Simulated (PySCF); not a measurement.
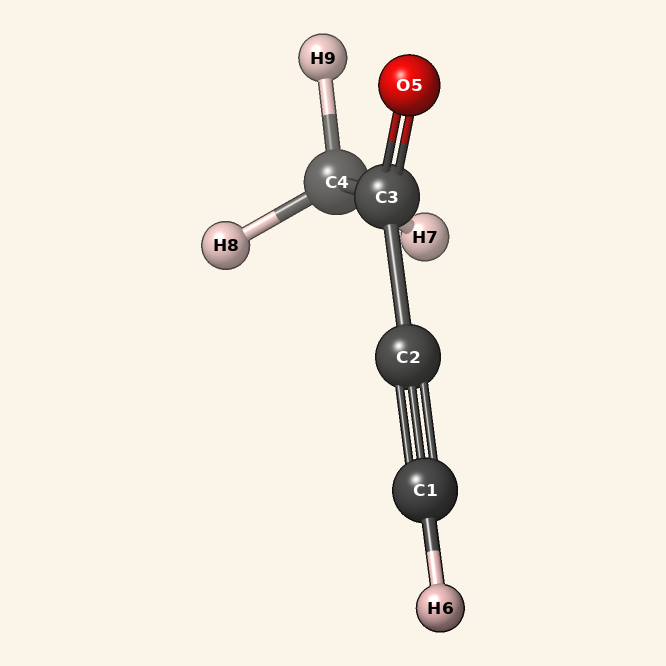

C4 lies behind C3. The molecule seen a little off the C3–C4 bond, C3 in front. Distant atoms are faded towards the background colour. The geometry was computed by an optimisation with PBE0-D3(BJ)/def2-SVP. No frequency run is at hand to confirm it as a minimum.

What is the torsion angle O5–C3–C4–H7? The sign is positive where the front bond must turn clockwise to cover the back bond.

120°, anticlinal.

The PBE0-D3(BJ)/def2-SVP geometry optimisation behind this (9 atoms in its input) took 21 s of wall time on one thread (processor not recorded).
